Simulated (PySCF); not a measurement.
## Geometry relaxation of SiHCl$_{3}$

- system: SiHCl$_{3}$, SMILES Cl[SiH](Cl)Cl
- method: RKS PBE0-D4/def2-TZVP, density fitting (PySCF 2.14.0)

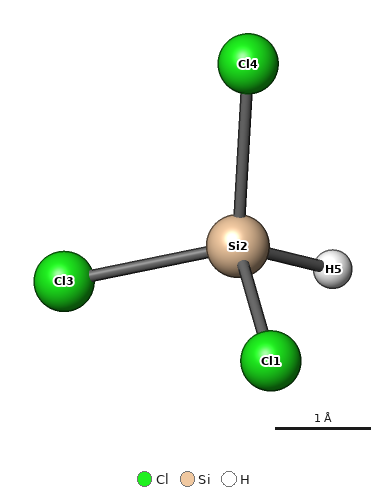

**Figure 1.** The input geometry (ball-and-stick view, seen at a tilt; atoms are numbered from 1 in the order of the input). Bond lengths as drawn: Cl–Si 2.01 Å and H–Si 1.45 Å.

Input file
```python
import json, numpy as np
from pyscf import gto, scf, dft, mp, cc
EV, BOHR = 27.211386245988, 0.529177210903
mol = gto.M(atom="""
Cl 1.673560 -0.567090 0.885730
Si -0.079730 -0.011930 0.073790
Cl 0.015610 1.916920 -0.485430
Cl -0.473560 -1.160600 -1.528280
H -1.135880 -0.177300 1.054190
""", basis="def2-tzvp", charge=0, spin=0, max_memory=4335, verbose=0)
def mean_field(mol, dm=None):
    mf = dft.RKS(mol, xc="pbe0").density_fit()
    mf.conv_tol = 1e-9; mf.grids.level = 4
    mf.kernel(dm0=dm)
    if not mf.converged: mf = mf.newton().run(mf.mo_coeff, mf.mo_occ)
    assert mf.converged
    return mf
def d4(mol):
    from pyscf.dispersion.dftd4 import DFTD4Dispersion
    real = gto.M(atom=[(mol.atom_pure_symbol(i), mol.atom_coord(i)) for i in range(5)], unit='B', charge=mol.charge, spin=None, basis='def2-svp', verbose=0)
    r = DFTD4Dispersion(real, xc="pbe0", atm=True).get_dispersion(grad=True); return r["energy"], r["gradient"]
def energy_and_gradient(mol, dm=None):
    mf = mean_field(mol, dm); e, g = d4(mol)
    return mf, (mf.e_tot + e) * EV, (mf.nuc_grad_method().kernel()[:5] + g) * EV / BOHR
out = {}
# rational-function steps on a BFGS-updated Hessian; the first Hessian (eV/A^2) comes from GFN2-xTB
H = np.load("h0.npy"); x = mol.atom_coords(unit="A").ravel(); dm = old = None; trust = 0.2; steps = []
for it in range(90):
    mol.set_geom_(x.reshape(-1, 3), unit="A"); mf, e, g = energy_and_gradient(mol, dm); g = g.ravel(); dm = mf.make_rdm1()
    print(f"relax step {it + 1}: E = {e:.6f} eV, largest force component {abs(g).max():.4f} eV/A", flush=True); steps.append([e, x.reshape(-1, 3).tolist(), (-g).reshape(-1, 3).tolist()])
    if abs(g).max() < 0.008: out['converged'] = True; break
    if old is not None:
        s, z = x - old[0], g - old[1]
        if s @ z > 1e-8: H = H + np.outer(z, z) / (s @ z) - np.outer(H @ s, H @ s) / (s @ H @ s)
        trust = max(0.03, trust / 2) if e > old[2] + 1e-4 else min(0.35, trust * 1.3)
    w, V = np.linalg.eigh(H); w = np.maximum(abs(w), 0.08); f = V.T @ g; M = np.diag(np.append(w, 0.0)); M[-1, :-1] = M[:-1, -1] = f
    dx = V @ (-f / (w - np.linalg.eigvalsh(M)[0])); big = np.linalg.norm(dx.reshape(-1, 3), axis=1).max(); dx *= min(1, trust / big)
    old = (x, g, e); x = x + dx
out.update(energy=e, forces=steps[-1][2], positions=steps[-1][1], steps=steps)
out['s2'] = mf.spin_square()[0]; out['nelec'] = mol.nelec
print(f"Total energy {out['energy']:.6f} eV, <S^2> {out['s2']:.4f}")
json.dump(out, open("out.json", "w"), default=float)
```

Run as:
```bash
OMP_NUM_THREADS=2 python run.py
```

Log
```
relax step 1: E = -45452.093039 eV, largest force component 0.4180 eV/A
relax step 2: E = -45452.108298 eV, largest force component 0.0998 eV/A
relax step 3: E = -45452.109094 eV, largest force component 0.0138 eV/A
relax step 4: E = -45452.109110 eV, largest force component 0.0036 eV/A
```

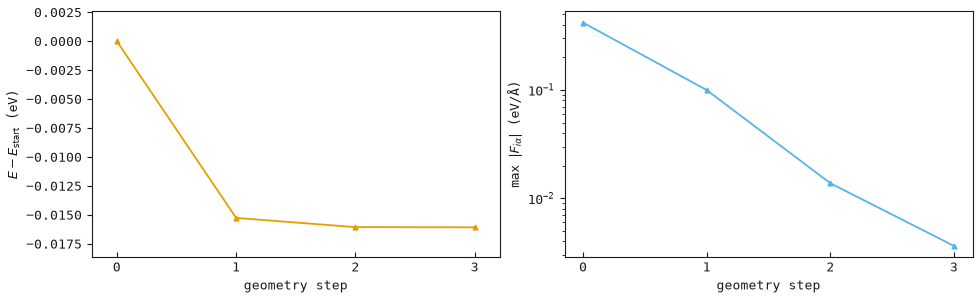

**Figure 2.** Progress of the relaxation, step by step (the first geometry is step 0 here and step 1 in the log).

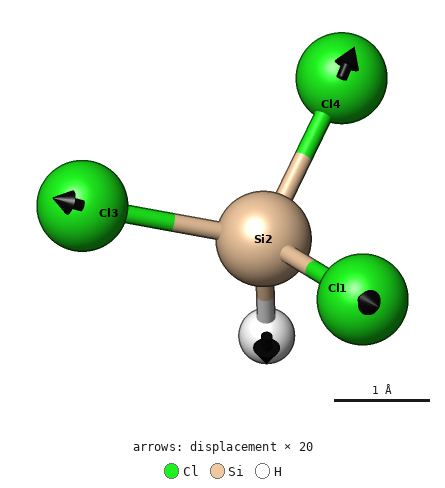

**Figure 3.** The starting structure with the displacements as black arrows, magnified 20 times (ball-and-stick view, seen at a tilt). The two geometries are laid on each other by the best rigid fit. After 3 geometry steps the energy has fallen by 0.016 eV. The largest force component goes from 0.42 to 0.0036 eV/Å. The atom that moves furthest after the best rigid fit is H5 (0.021 Å). Largest moves by element: H 0.021 Å, Cl 0.019 Å, Si 0.003 Å. Among the contacts that change: Cl1–Si2 2.010 → 2.030 Å, Si2–H5 1.451 → 1.469 Å. (Atoms are counted from 1 in the order of the input.)

```
Total energy -45452.109110 eV, <S^2> 0.0000
```

Trajectory as extended XYZ (Å, eV, eV/Å), 4 frames, from step=1 to step=4
```
5
Properties=species:S:1:pos:R:3:forces:R:3 step=1 energy=-45452.09304
Cl    1.6736   -0.5671    0.8857    0.3859  -0.1198   0.1794
Si   -0.0797   -0.0119    0.0738   -0.0367  -0.0060   0.0362
Cl    0.0156    1.9169   -0.4854    0.0191   0.4180  -0.1200
Cl   -0.4736   -1.1606   -1.5283   -0.0892  -0.2519  -0.3546
H    -1.1359   -0.1773    1.0542   -0.2798  -0.0402   0.2581
5
Properties=species:S:1:pos:R:3:forces:R:3 step=2 energy=-45452.10830
Cl    1.6945   -0.5720    0.8903   -0.0937   0.0261  -0.0372
Si   -0.0844   -0.0130    0.0763    0.0998   0.0194  -0.0949
Cl    0.0162    1.9378   -0.4930   -0.0092  -0.0980   0.0321
Cl   -0.4787   -1.1715   -1.5491    0.0160   0.0567   0.0862
H    -1.1529   -0.1795    1.0689   -0.0134  -0.0040   0.0132
5
Properties=species:S:1:pos:R:3:forces:R:3 step=3 energy=-45452.10909
Cl    1.6899   -0.5709    0.8877   -0.0009   0.0027  -0.0063
Si   -0.0826   -0.0116    0.0719   -0.0138  -0.0042   0.0134
Cl    0.0134    1.9358   -0.4924    0.0034  -0.0041  -0.0023
Cl   -0.4805   -1.1694   -1.5472    0.0047   0.0043   0.0005
H    -1.1516   -0.1795    1.0662    0.0060   0.0015  -0.0060
5
Properties=species:S:1:pos:R:3:forces:R:3 step=4 energy=-45452.10911
Cl    1.6896   -0.5696    0.8826    0.0015  -0.0015   0.0031
Si   -0.0851   -0.0115    0.0715    0.0035   0.0014  -0.0036
Cl    0.0116    1.9355   -0.4935   -0.0018   0.0036   0.0006
Cl   -0.4818   -1.1672   -1.5490   -0.0028  -0.0028  -0.0017
H    -1.1528   -0.1800    1.0663   -0.0010  -0.0005   0.0010
```

Key numbers

| quantity | value |
| --- | --- |
| outcome | converged |
| total energy | −45452.1091 eV |
| largest force (length of the vector) at the end | 0.005 eV/Å |
| hardware | 2 threads of AMD EPYC, 23 GiB of memory available, shared host |
| wall time | 31 s (CPU time 58 s) |
| peak memory | 1.5 GiB |
